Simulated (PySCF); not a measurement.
# C₆H₁₈InSb: excited-state calculation

The run: excited-state calculation of C₆H₁₈InSb (In(SbMe3)Me3). Method and program: TDDFT PBE0/def2-SVPD, vertical, gas phase, core orbitals frozen in the response (PySCF 2.14.0).

The geometry comes from this level: PBE0-D3(BJ)/def2-SVP. It belongs to a series of runs on one base structure; here: donor: NH3 to SbMe3.

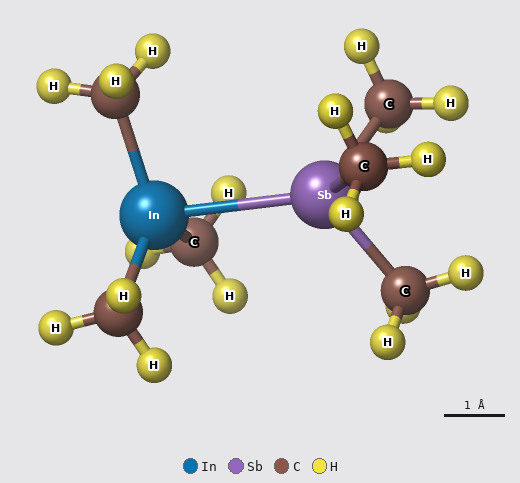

Fig. 1: The input geometry (ball-and-stick view, seen at a tilt). Sticks mark near contacts. Bond lengths as drawn: C–H 1.10 Å, C–In 2.18 to 2.19 Å, C–Sb 2.15 to 2.16 Å and In–Sb 3.06 Å.

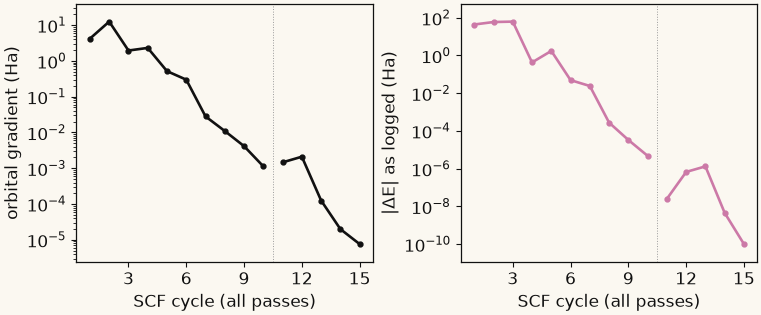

Fig. 2: Convergence of the self-consistent field: orbital gradient and size of the energy change against the SCF cycle. The dotted line marks the change from a coarse to the final integration grid. The first 10 cycles use a coarse grid, the final grid takes over at cycle 11, and the field converges after 15 cycles in all.

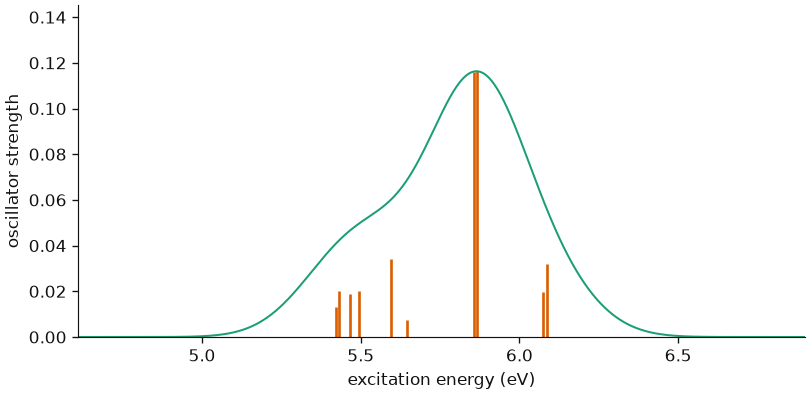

Fig. 3: Computed excitations as sticks (degenerate states added up, dark ones marked on the axis), with a Gaussian envelope of 0.35 eV full width at half maximum, scaled to the tallest. Of the 10 states the lowest lies at 5.42 eV (f = 0.013); the strongest line is at 5.87 eV, or 211 nm (f = 0.116).

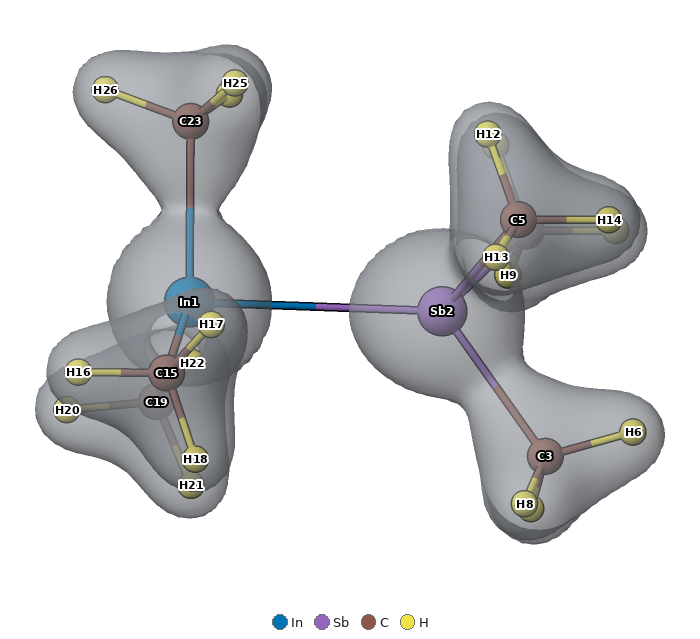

Fig. 4: Isosurface of the total electron density at 0.5 e/Å³ (grey), seen from the side. At this value the surface falls into two separate pieces. It is pinched off along the In–Sb (3.06 Å) contacts. On the grid the lowest density along these lines, outside the cores, is 0.72 e/Å³ (C–Sb, 2.15 Å), 0.62 e/Å³ (C–In, 2.18 Å), 0.21 e/Å³ (In–Sb, 3.06 Å) and 1.8 e/Å³ (C–H, 1.10 Å).

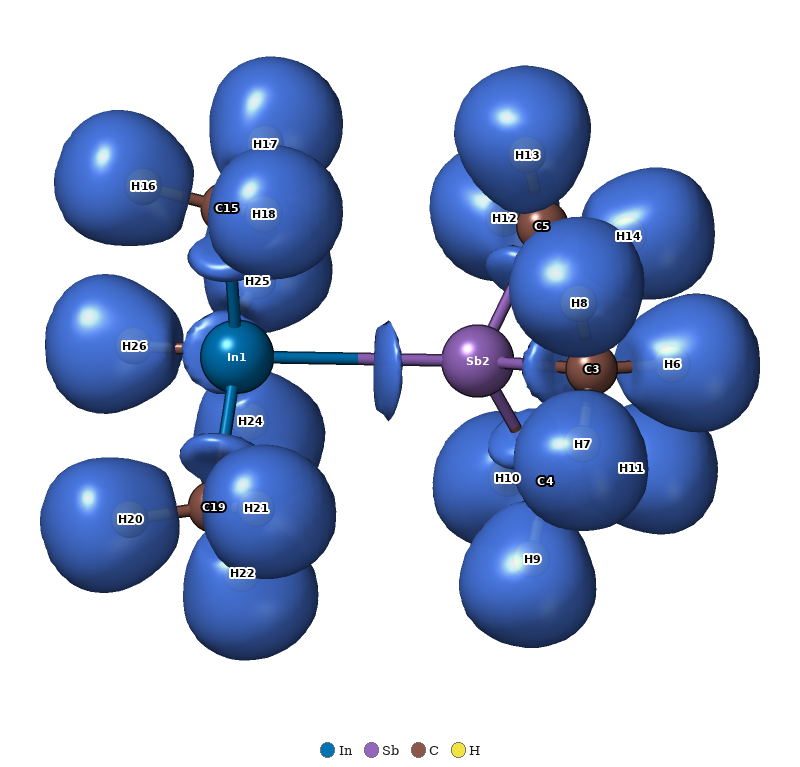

Fig. 5: Isosurface of the ELF at 0.8 (blue), seen face on. Core shells and regions of very low density are left out. Along the contacts the grid gives the following. C–Sb (2.15 Å): the ELF peaks at about 0.90 in the valence shell of C, 0.8 Å from its nucleus, and drops to about 0.20 between the two atoms. C–In (2.18 Å): the ELF peaks at about 0.90 in the valence shell of C, 0.7 Å from its nucleus, and drops to about 0.15 between the two atoms.

These pictures come from the run below.

**Input file**
```
{"job": {"kind": "uv", "xc": "PBE0", "basis": "def2-SVPD", "ip": false, "nstates": 10}, "charge": 0, "multiplicity": 1}
In     0.014995    -0.023798    -1.962386
Sb     0.029078     0.159366     1.093322
C      1.016555     1.638329     2.311201
C     -1.881467     0.196215     2.088171
C      0.818740    -1.591564     2.066461
H      0.886218     1.395589     3.375373
H      0.589518     2.629400     2.104029
H      2.087972     1.656478     2.067149
H     -2.405373     1.129812     1.840092
H     -2.485529    -0.652801     1.738786
H     -1.743096     0.129271     3.176439
H      0.272320    -2.477373     1.713287
H      1.880679    -1.705520     1.807472
H      0.712004    -1.502531     3.156800
C      2.166448    -0.325800    -2.210120
H      2.400174    -0.499651    -3.272682
H      2.510441    -1.205286    -1.644253
H      2.742802     0.552028    -1.880399
C     -0.884526     1.914391    -2.416873
H     -0.957469     2.049820    -3.507789
H     -0.280528     2.742602    -2.016313
H     -1.901130     1.985974    -2.001035
C     -1.261642    -1.805951    -1.911878
H     -2.241384    -1.592093    -1.457061
H     -0.784801    -2.624667    -1.350636
H     -1.442410    -2.166316    -2.937196
```

The first line tells a small driver script what to run in PySCF; the rest is the geometry in Å.

Launched with:
```bash
OMP_NUM_THREADS=1 python <driver script> task.json out
```

**The program's output**
```
coarse grid: 91688 points
cycle   1  E = -664.8203616924  dE = -4.395e+01  |g| = 4.191e+00  |ddm| = 2.478e+01
cycle   2  E = -605.3992268134  dE =  5.942e+01  |g| = 1.253e+01  |ddm| = 5.505e+02
cycle   3  E = -667.9814945974  dE = -6.258e+01  |g| = 1.949e+00  |ddm| = 5.528e+02
cycle   4  E = -667.5526843664  dE =  4.288e-01  |g| = 2.307e+00  |ddm| = 8.348e+00
cycle   5  E = -669.2978843341  dE = -1.745e+00  |g| = 5.173e-01  |ddm| = 4.236e+00
cycle   6  E = -669.3472556190  dE = -4.937e-02  |g| = 2.988e-01  |ddm| = 1.224e+00
cycle   7  E = -669.3713869738  dE = -2.413e-02  |g| = 2.809e-02  |ddm| = 4.428e-01
cycle   8  E = -669.3716624371  dE = -2.755e-04  |g| = 1.098e-02  |ddm| = 7.490e-02
cycle   9  E = -669.3716955858  dE = -3.315e-05  |g| = 4.149e-03  |ddm| = 2.334e-02
cycle  10  E = -669.3717003568  dE = -4.771e-06  |g| = 1.132e-03  |ddm| = 8.596e-03
final grid: 192032 points
cycle  11  E = -669.3717678374  dE = -2.505e-08  |g| = 1.462e-03  |ddm| = 1.496e-02
cycle  12  E = -669.3717671690  dE =  6.684e-07  |g| = 2.103e-03  |ddm| = 5.420e-03
cycle  13  E = -669.3717684871  dE = -1.318e-06  |g| = 1.255e-04  |ddm| = 2.999e-03
cycle  14  E = -669.3717684916  dE = -4.491e-09  |g| = 1.993e-05  |ddm| = 2.695e-04
cycle  15  E = -669.3717684917  dE = -9.982e-11  |g| = 7.605e-06  |ddm| = 4.574e-05
converged SCF energy = -669.3717684917

Static polarisability (au): isotropic 164.143, principal 159.070 159.597 173.760

Singlet excitations
state   eV       nm        f      main configurations
  1   5.4226    228.6   0.01305   H->L 0.45, H-1->L 0.29, H->L+1 0.20
  2   5.4313    228.3   0.02004   H->L 0.45, H-1->L 0.44
  3   5.4649    226.9   0.01871   H->L+1 0.73, H-1->L 0.21
  4   5.4946    225.6   0.02013   H-1->L+1 0.97
  5   5.5941    221.6   0.03429   H->L+2 0.88
  6   5.6471    219.6   0.00748   H-1->L+2 0.85
  7   5.8567    211.7   0.11611   H-2->L 0.49, H-2->L+1 0.43
  8   5.8656    211.4   0.11631   H-2->L+1 0.49, H-2->L 0.42
  9   6.0737    204.1   0.01986   H->L+4 0.78, H-2->L+2 0.10
 10   6.0873    203.7   0.03177   H-1->L+4 0.78, H-2->L+2 0.08

Triplet excitations (Tamm-Dancoff, eV): 4.9755 4.9878 5.2475 5.2619
```

**Results in brief**

- outcome: converged
- total energy: −669.371768 hartree
- HOMO: −6.56 eV
- LUMO: −0.18 eV
- dipole moment: 3.81 D
- mean polarisability: 164.14 a.u.
- lowest singlet excitation: 5.42 eV
- hardware: 1 CPU thread, shared host
- wall time: 3.4 min
- peak memory: 1.6 GiB

Spin–orbit coupling is left out, which matters for the heavy atoms.

Hardware used: one thread of Arm Neoverse V2. The machine was shared with other jobs.
